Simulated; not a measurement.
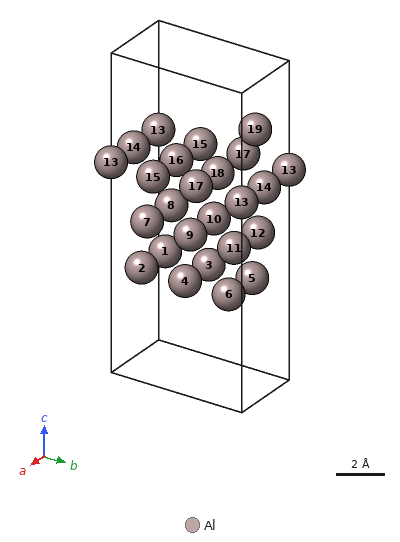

*The starting structure (spheres-only view of the cell of the calculation, with the vacuum cut short, seen slightly off an axis; atoms are numbered from 1 in the order of the input).*

# Al: molecular dynamics (part 1 of 4)

The run: molecular dynamics of Al (slab, 19 atoms in the cell). Method and program: DFT PBE, scalar-relativistic, plane waves, PAW, no spin polarisation.

The input holds or restrains some coordinates. It belongs to a series of runs on one base structure; here: dynamics from the start. Figures and captions count atoms from 1; the log counts them from 0 in places.

What the program printed
```
Warning: md: disabling space-group detection — thermal motion breaks the input geometry's symmetry, so no spatial operation reduces the k-mesh or symmetrises the density; time reversal is kept, so that k and −k are solved as one point where they differ and the mesh holds both, and exact exchange and, on two spinor components, a DFT+U term hold to it where the run has them: on two components no moment then forms, and a state that bears one, which a typed moment (crystal.atoms[].spin; refused beside efield: under a hybrid functional) reaches, can lie lower, under hf by electronvolts; crystal.symmetry.detect: false (a key that needs symmetry detection or time reversal refuses this as the deck is read) with time_reversal: false beside it drops time reversal too
Engine: dft, aarch64-unknown-linux-gnu
Pseudopotentials: kind: paw
Pseudopotential: Al, paw, valence charge 3, recommended cutoff 420 eV (normal), Al.paw
Functional definition: PBE
  parameter kappa = 0.804
  parameter beta = 0.06672455060314922
  exchange = pbe_x(kappa = kappa, mu = beta*pi^2/3)
  correlation = pbe_c(beta = beta)
Crystal: 19 atoms, lattice volume = 753.285 Å³
Basis set: ecut = 420 eV, 14769 PW (Γ), exchange–correlation on 80×120×240 points (8 copies of the dense FFT grid, shifted against one another)
Bands: 48, of which v1, the nominal top of the filled ones, is band 29 counted from 1 (28 counted from 0)
Symmetry: 1 space group operations
k-points: 4
Non-local potential: Al, projectors of the file, l = 0: 2, l = 1: 2, l = 2: 1
PAW form: soft (Blöchl's): semilocal exchange-correlation on the pseudo side does not see the compensation charge
PAW one-centre angular grid: Al, 110 points (default); XC on 64 Gauss nodes
Initial density: superposition of atomic densities (neutral atoms: chi_scale 0, normalization atom), corrected by the library's trained network
Initial wavefunctions: pseudopotential atomic-orbital guess
Functional: x = pbe(κ = 0.804, μ = 0.2195149727645171), c = pbe(β = 0.06672455060314922)
SCF iter   1: F=—  HF=-10206.994354 eV  |F-HF|=—  |Δ(HF+E_count)|=         —  Δρ=2.82e-3  dr2=3.49e-1  ethr=1.77e-3  ⟨swp⟩=8.2  Hψ=1097  notcnv=0  defer=7
preconditioner: auto → LDOS  [metal: Δε(μ)=0.062 eV  Ē_g=5.948 eV  σ=0.050 eV  W_gap=0.30  n_scr=70 (ndim 8)  ℏωp=10.2 eV  f_vac=0.408  D(μ)=9.71/eV (n_scr^D=44)  β→1.0]
SCF iter   2: F=—  HF=-10206.963187 eV  |F-HF|=—  |Δ(HF+E_count)|=   3.12e-2  Δρ=1.40e-3  dr2=9.26e-2  ethr=6.13e-4  ⟨swp⟩=3.5  Hψ=365  notcnv=0  defer=27
SCF iter   3: F=—  HF=-10206.956367 eV  |F-HF|=—  |Δ(HF+E_count)|=   6.82e-3  Δρ=4.10e-4  dr2=8.67e-3  ethr=1.62e-4  ⟨swp⟩=3.0  Hψ=315  notcnv=0  defer=27
SCF iter   4: F=—  HF=-10206.955883 eV  |F-HF|=—  |Δ(HF+E_count)|=   4.85e-4  Δρ=1.19e-4  dr2=3.13e-4  ethr=1.52e-5  ⟨swp⟩=2.2  Hψ=282  notcnv=0  defer=27
SCF iter   5: F=—  HF=-10206.955869 eV  |F-HF|=—  |Δ(HF+E_count)|=   1.37e-5  Δρ=3.96e-5  dr2=5.84e-5  ethr=5.50e-7  ⟨swp⟩=2.8  Hψ=273  notcnv=0  defer=27
SCF iter   6: F=—  HF=-10206.955781 eV  |F-HF|=—  |Δ(HF+E_count)|=   8.85e-5  Δρ=1.30e-5  dr2=3.18e-6  ethr=1.03e-7  ⟨swp⟩=2.2  Hψ=253  notcnv=0  defer=27
SCF iter   7: F=—  HF=-10206.955729 eV  |F-HF|=—  |Δ(HF+E_count)|=   5.20e-5  Δρ=3.94e-6  dr2=4.05e-7  ethr=5.58e-9  ⟨swp⟩=2.2  Hψ=317  notcnv=0  defer=27
SCF iter   8: F=-10206.955729 eV  HF=-10206.955729 eV  |F-HF|=4.89e-9  |Δ(HF+E_count)|=   1.80e-8  Δρ=9.95e-7  dr2=1.63e-8  ethr=3.33e-11  ⟨swp⟩=4.0  Hψ=781  notcnv=0
SCF 1 converged in 8 iterations: F = -10206.955729 eV  dr2 = 1.63e-8
  greatest PAW one-centre occupation: 0.548 electrons in one spin orbital (limit 2), on the Al atom at site 18 (counted from 0), in its partial waves of l = 0
md step     0: t =     0.00 fs  T =   700.0 K  F+E_penalty+E_count = -10206.95572861 eV  E_kin = 1.176266 eV  (8 SCF iters)
Initial density: handed on by an earlier stage of this run
Initial wavefunctions: those handed on with the density
iter 1 solved again at ethr=1.04e-5 eV; its pass at ethr=3.10e-3 eV (dr2=5.95e-3 eV) is discarded
SCF iter   1: F=—  HF=-10206.949095 eV  |F-HF|=—  |Δ(HF+E_count)|=         —  Δρ=5.09e-4  dr2=7.16e-3  ethr=1.04e-5  ⟨swp⟩=4.2  Hψ=1012  notcnv=0
preconditioner: auto → LDOS  [metal: Δε(μ)=0.050 eV  Ē_g=5.936 eV  σ=0.050 eV  W_gap=0.25  n_scr=70 (ndim 8)  ℏωp=10.2 eV  f_vac=0.408  D(μ)=10.37/eV (n_scr^D=52)  β→1.0]
SCF iter   2: F=—  HF=-10206.948140 eV  |F-HF|=—  |Δ(HF+E_count)|=   9.55e-4  Δρ=3.54e-4  dr2=3.34e-3  ethr=1.04e-5  ⟨swp⟩=2.0  Hψ=319  notcnv=0
SCF iter   3: F=—  HF=-10206.947599 eV  |F-HF|=—  |Δ(HF+E_count)|=   5.42e-4  Δρ=6.85e-5  dr2=1.30e-4  ethr=5.86e-6  ⟨swp⟩=2.8  Hψ=339  notcnv=0
SCF iter   4: F=—  HF=-10206.947584 eV  |F-HF|=—  |Δ(HF+E_count)|=   1.43e-5  Δρ=1.93e-5  dr2=1.01e-5  ethr=2.29e-7  ⟨swp⟩=2.8  Hψ=305  notcnv=0
SCF iter   5: F=—  HF=-10206.947453 eV  |F-HF|=—  |Δ(HF+E_count)|=   1.31e-4  Δρ=7.15e-6  dr2=1.41e-6  ethr=1.77e-8  ⟨swp⟩=2.8  Hψ=318  notcnv=0
SCF iter   6: F=—  HF=-10206.947453 eV  |F-HF|=—  |Δ(HF+E_count)|=   1.87e-7  Δρ=1.89e-6  dr2=5.11e-8  ethr=2.47e-9  ⟨swp⟩=2.2  Hψ=300  notcnv=0
SCF iter   7: F=-10206.947453 eV  HF=-10206.947453 eV  |F-HF|=2.32e-9  |Δ(HF+E_count)|=   1.50e-9  Δρ=6.04e-7  dr2=5.87e-9  ethr=3.33e-11  ⟨swp⟩=5.2  Hψ=676  notcnv=0
SCF 2 converged in 7 iterations: F = -10206.947453 eV  dr2 = 5.87e-9
md step     1: t =     2.00 fs  T =   695.8 K  F+E_penalty+E_count = -10206.94745323 eV  E_kin = 1.169176 eV  (7 SCF iters)
[... from here on the SCF iterations and repeated set-up lines of each step are left out, up to the last step ...]
SCF 3 converged in 7 iterations: F = -10206.925470 eV  dr2 = 1.03e-8
md step     2: t =     4.00 fs  T =   723.1 K  F+E_penalty+E_count = -10206.92547013 eV  E_kin = 1.215138 eV  (7 SCF iters)
md step     3: t =     6.00 fs  T =   711.0 K  F+E_penalty+E_count = -10206.89017381 eV  E_kin = 1.194783 eV  (7 SCF iters)
md step     4: t =     8.00 fs  T =   620.0 K  F+E_penalty+E_count = -10206.84356752 eV  E_kin = 1.041797 eV  (7 SCF iters)
md step     5: t =    10.00 fs  T =   612.9 K  F+E_penalty+E_count = -10206.78640410 eV  E_kin = 1.029955 eV  (5 SCF iters)
md step     6: t =    12.00 fs  T =   576.5 K  F+E_penalty+E_count = -10206.71741172 eV  E_kin = 0.968739 eV  (5 SCF iters)
md step     7: t =    14.00 fs  T =   542.5 K  F+E_penalty+E_count = -10206.63693443 eV  E_kin = 0.911639 eV  (5 SCF iters)
md step     8: t =    16.00 fs  T =   463.8 K  F+E_penalty+E_count = -10206.54867525 eV  E_kin = 0.779412 eV  (5 SCF iters)
md step     9: t =    18.00 fs  T =   406.6 K  F+E_penalty+E_count = -10206.45984578 eV  E_kin = 0.683210 eV  (5 SCF iters)
md step    10: t =    20.00 fs  T =   316.7 K  F+E_penalty+E_count = -10206.37549517 eV  E_kin = 0.532133 eV  (7 SCF iters)
md step    11: t =    22.00 fs  T =   279.8 K  F+E_penalty+E_count = -10206.30129157 eV  E_kin = 0.470105 eV  (5 SCF iters)
md step    12: t =    24.00 fs  T =   230.0 K  F+E_penalty+E_count = -10206.23806838 eV  E_kin = 0.386439 eV  (5 SCF iters)
md step    13: t =    26.00 fs  T =   175.2 K  F+E_penalty+E_count = -10206.18742999 eV  E_kin = 0.294397 eV  (4 SCF iters)
md step    14: t =    28.00 fs  T =   160.6 K  F+E_penalty+E_count = -10206.15229818 eV  E_kin = 0.269896 eV  (5 SCF iters)
md step    15: t =    30.00 fs  T =   154.4 K  F+E_penalty+E_count = -10206.12969386 eV  E_kin = 0.259521 eV  (5 SCF iters)
md step    16: t =    32.00 fs  T =   139.6 K  F+E_penalty+E_count = -10206.11919154 eV  E_kin = 0.234516 eV  (5 SCF iters)
md step    17: t =    34.00 fs  T =   137.8 K  F+E_penalty+E_count = -10206.12187471 eV  E_kin = 0.231572 eV  (5 SCF iters)
md step    18: t =    36.00 fs  T =   159.0 K  F+E_penalty+E_count = -10206.14142313 eV  E_kin = 0.267259 eV  (5 SCF iters)
md step    19: t =    38.00 fs  T =   176.1 K  F+E_penalty+E_count = -10206.17570851 eV  E_kin = 0.295935 eV  (5 SCF iters)
md step    20: t =    40.00 fs  T =   205.9 K  F+E_penalty+E_count = -10206.21964101 eV  E_kin = 0.345937 eV  (7 SCF iters)
md step    21: t =    42.00 fs  T =   278.1 K  F+E_penalty+E_count = -10206.27290341 eV  E_kin = 0.467282 eV  (5 SCF iters)
md step    22: t =    44.00 fs  T =   334.7 K  F+E_penalty+E_count = -10206.33110003 eV  E_kin = 0.562419 eV  (5 SCF iters)
md step    23: t =    46.00 fs  T =   384.7 K  F+E_penalty+E_count = -10206.38960521 eV  E_kin = 0.646421 eV  (5 SCF iters)
md step    24: t =    48.00 fs  T =   430.5 K  F+E_penalty+E_count = -10206.44520481 eV  E_kin = 0.723430 eV  (5 SCF iters)
md step    25: t =    50.00 fs  T =   464.8 K  F+E_penalty+E_count = -10206.49554348 eV  E_kin = 0.781049 eV  (5 SCF iters)
md step    26: t =    52.00 fs  T =   516.9 K  F+E_penalty+E_count = -10206.54067842 eV  E_kin = 0.868622 eV  (5 SCF iters)
md step    27: t =    54.00 fs  T =   515.8 K  F+E_penalty+E_count = -10206.58060060 eV  E_kin = 0.866673 eV  (5 SCF iters)
md step    28: t =    56.00 fs  T =   552.0 K  F+E_penalty+E_count = -10206.61522079 eV  E_kin = 0.927509 eV  (5 SCF iters)
md step    29: t =    58.00 fs  T =   579.7 K  F+E_penalty+E_count = -10206.64263618 eV  E_kin = 0.974131 eV  (5 SCF iters)
md step    30: t =    60.00 fs  T =   659.3 K  F+E_penalty+E_count = -10206.66018943 eV  E_kin = 1.107947 eV  (7 SCF iters)
md step    31: t =    62.00 fs  T =   644.1 K  F+E_penalty+E_count = -10206.66631761 eV  E_kin = 1.082294 eV  (5 SCF iters)
md step    32: t =    64.00 fs  T =   641.2 K  F+E_penalty+E_count = -10206.66225820 eV  E_kin = 1.077418 eV  (5 SCF iters)
md step    33: t =    66.00 fs  T =   637.6 K  F+E_penalty+E_count = -10206.64771891 eV  E_kin = 1.071461 eV  (5 SCF iters)
md step    34: t =    68.00 fs  T =   595.1 K  F+E_penalty+E_count = -10206.62324855 eV  E_kin = 0.999917 eV  (5 SCF iters)
md step    35: t =    70.00 fs  T =   595.8 K  F+E_penalty+E_count = -10206.59019875 eV  E_kin = 1.001094 eV  (4 SCF iters)
md step    36: t =    72.00 fs  T =   561.3 K  F+E_penalty+E_count = -10206.54738838 eV  E_kin = 0.943117 eV  (4 SCF iters)
md step    37: t =    74.00 fs  T =   550.2 K  F+E_penalty+E_count = -10206.49326343 eV  E_kin = 0.924479 eV  (4 SCF iters)
md step    38: t =    76.00 fs  T =   501.4 K  F+E_penalty+E_count = -10206.43199261 eV  E_kin = 0.842594 eV  (5 SCF iters)
md step    39: t =    78.00 fs  T =   451.9 K  F+E_penalty+E_count = -10206.36801484 eV  E_kin = 0.759312 eV  (5 SCF iters)
md step    40: t =    80.00 fs  T =   418.8 K  F+E_penalty+E_count = -10206.30502958 eV  E_kin = 0.703756 eV  (6 SCF iters)
md step    41: t =    82.00 fs  T =   413.7 K  F+E_penalty+E_count = -10206.24521380 eV  E_kin = 0.695154 eV  (5 SCF iters)
md step    42: t =    84.00 fs  T =   389.4 K  F+E_penalty+E_count = -10206.18672188 eV  E_kin = 0.654389 eV  (5 SCF iters)
md step    43: t =    86.00 fs  T =   395.8 K  F+E_penalty+E_count = -10206.13232474 eV  E_kin = 0.665055 eV  (4 SCF iters)
md step    44: t =    88.00 fs  T =   391.3 K  F+E_penalty+E_count = -10206.08776675 eV  E_kin = 0.657503 eV  (5 SCF iters)
md step    45: t =    90.00 fs  T =   392.9 K  F+E_penalty+E_count = -10206.05533945 eV  E_kin = 0.660240 eV  (4 SCF iters)
md step    46: t =    92.00 fs  T =   394.5 K  F+E_penalty+E_count = -10206.03174313 eV  E_kin = 0.662964 eV  (5 SCF iters)
md step    47: t =    94.00 fs  T =   386.0 K  F+E_penalty+E_count = -10206.01868605 eV  E_kin = 0.648578 eV  (4 SCF iters)
md step    48: t =    96.00 fs  T =   418.6 K  F+E_penalty+E_count = -10206.02369258 eV  E_kin = 0.703416 eV  (5 SCF iters)
md step    49: t =    98.00 fs  T =   491.8 K  F+E_penalty+E_count = -10206.04270157 eV  E_kin = 0.826447 eV  (4 SCF iters)
md step    50: t =   100.00 fs  T =   485.6 K  F+E_penalty+E_count = -10206.06591432 eV  E_kin = 0.815923 eV  (7 SCF iters)
md step    51: t =   102.00 fs  T =   522.0 K  F+E_penalty+E_count = -10206.09230529 eV  E_kin = 0.877165 eV  (5 SCF iters)
md step    52: t =   104.00 fs  T =   548.1 K  F+E_penalty+E_count = -10206.11518680 eV  E_kin = 0.920984 eV  (5 SCF iters)
md step    53: t =   106.00 fs  T =   582.9 K  F+E_penalty+E_count = -10206.13078541 eV  E_kin = 0.979443 eV  (5 SCF iters)
md step    54: t =   108.00 fs  T =   646.9 K  F+E_penalty+E_count = -10206.14328115 eV  E_kin = 1.087033 eV  (5 SCF iters)
md step    55: t =   110.00 fs  T =   666.4 K  F+E_penalty+E_count = -10206.15174289 eV  E_kin = 1.119880 eV  (5 SCF iters)
md step    56: t =   112.00 fs  T =   681.9 K  F+E_penalty+E_count = -10206.15081435 eV  E_kin = 1.145925 eV  (5 SCF iters)
md step    57: t =   114.00 fs  T =   676.5 K  F+E_penalty+E_count = -10206.13686501 eV  E_kin = 1.136854 eV  (5 SCF iters)
md step    58: t =   116.00 fs  T =   692.3 K  F+E_penalty+E_count = -10206.11027241 eV  E_kin = 1.163256 eV  (4 SCF iters)
md step    59: t =   118.00 fs  T =   674.8 K  F+E_penalty+E_count = -10206.07265499 eV  E_kin = 1.133853 eV  (5 SCF iters)
md step    60: t =   120.00 fs  T =   612.4 K  F+E_penalty+E_count = -10206.02769917 eV  E_kin = 1.029053 eV  (7 SCF iters)
md step    61: t =   122.00 fs  T =   594.0 K  F+E_penalty+E_count = -10205.97926405 eV  E_kin = 0.998223 eV  (5 SCF iters)
md step    62: t =   124.00 fs  T =   615.5 K  F+E_penalty+E_count = -10205.92891337 eV  E_kin = 1.034205 eV  (4 SCF iters)
md step    63: t =   126.00 fs  T =   572.0 K  F+E_penalty+E_count = -10205.88098346 eV  E_kin = 0.961204 eV  (5 SCF iters)
md step    64: t =   128.00 fs  T =   524.1 K  F+E_penalty+E_count = -10205.83811754 eV  E_kin = 0.880756 eV  (5 SCF iters)
md step    65: t =   130.00 fs  T =   518.3 K  F+E_penalty+E_count = -10205.79878821 eV  E_kin = 0.870881 eV  (5 SCF iters)
md step    66: t =   132.00 fs  T =   526.4 K  F+E_penalty+E_count = -10205.76232375 eV  E_kin = 0.884616 eV  (5 SCF iters)
md step    67: t =   134.00 fs  T =   480.1 K  F+E_penalty+E_count = -10205.72844073 eV  E_kin = 0.806708 eV  (4 SCF iters)
md step    68: t =   136.00 fs  T =   467.9 K  F+E_penalty+E_count = -10205.69870814 eV  E_kin = 0.786203 eV  (5 SCF iters)
md step    69: t =   138.00 fs  T =   425.8 K  F+E_penalty+E_count = -10205.67774150 eV  E_kin = 0.715449 eV  (5 SCF iters)
md step    70: t =   140.00 fs  T =   399.6 K  F+E_penalty+E_count = -10205.66680309 eV  E_kin = 0.671438 eV  (7 SCF iters)
md step    71: t =   142.00 fs  T =   417.7 K  F+E_penalty+E_count = -10205.66524203 eV  E_kin = 0.701922 eV  (5 SCF iters)
md step    72: t =   144.00 fs  T =   421.1 K  F+E_penalty+E_count = -10205.67618577 eV  E_kin = 0.707674 eV  (5 SCF iters)
md step    73: t =   146.00 fs  T =   406.7 K  F+E_penalty+E_count = -10205.69735509 eV  E_kin = 0.683369 eV  (5 SCF iters)
md step    74: t =   148.00 fs  T =   415.5 K  F+E_penalty+E_count = -10205.72301771 eV  E_kin = 0.698162 eV  (4 SCF iters)
md step    75: t =   150.00 fs  T =   417.3 K  F+E_penalty+E_count = -10205.74985289 eV  E_kin = 0.701271 eV  (5 SCF iters)
md step    76: t =   152.00 fs  T =   439.0 K  F+E_penalty+E_count = -10205.78339596 eV  E_kin = 0.737652 eV  (5 SCF iters)
md step    77: t =   154.00 fs  T =   509.4 K  F+E_penalty+E_count = -10205.82966030 eV  E_kin = 0.855990 eV  (5 SCF iters)
md step    78: t =   156.00 fs  T =   589.1 K  F+E_penalty+E_count = -10205.88191465 eV  E_kin = 0.989894 eV  (5 SCF iters)
md step    79: t =   158.00 fs  T =   590.6 K  F+E_penalty+E_count = -10205.93081332 eV  E_kin = 0.992481 eV  (4 SCF iters)
md step    80: t =   160.00 fs  T =   576.6 K  F+E_penalty+E_count = -10205.97214397 eV  E_kin = 0.968917 eV  (7 SCF iters)
md step    81: t =   162.00 fs  T =   601.8 K  F+E_penalty+E_count = -10206.00551093 eV  E_kin = 1.011203 eV  (5 SCF iters)
md step    82: t =   164.00 fs  T =   564.2 K  F+E_penalty+E_count = -10206.03079512 eV  E_kin = 0.947997 eV  (5 SCF iters)
md step    83: t =   166.00 fs  T =   566.3 K  F+E_penalty+E_count = -10206.04853285 eV  E_kin = 0.951625 eV  (5 SCF iters)
md step    84: t =   168.00 fs  T =   547.2 K  F+E_penalty+E_count = -10206.05924024 eV  E_kin = 0.919544 eV  (5 SCF iters)
md step    85: t =   170.00 fs  T =   581.9 K  F+E_penalty+E_count = -10206.06362644 eV  E_kin = 0.977873 eV  (5 SCF iters)
md step    86: t =   172.00 fs  T =   539.4 K  F+E_penalty+E_count = -10206.06166317 eV  E_kin = 0.906378 eV  (5 SCF iters)
md step    87: t =   174.00 fs  T =   544.1 K  F+E_penalty+E_count = -10206.05257705 eV  E_kin = 0.914319 eV  (5 SCF iters)
md step    88: t =   176.00 fs  T =   563.4 K  F+E_penalty+E_count = -10206.03680717 eV  E_kin = 0.946726 eV  (5 SCF iters)
```

The PBE dynamics run behind this (19 atoms in its input) took 13 min of wall time on one thread of Arm Neoverse V2, with a peak memory of 0.83 GiB. The command was `dft run input.yaml --threads 1 --pin off --max-ram 3072MiB --backend cpu --events-out ev --progress --plain --runs-dir out`. The host was shared, so the time is rough. The program was a development build.
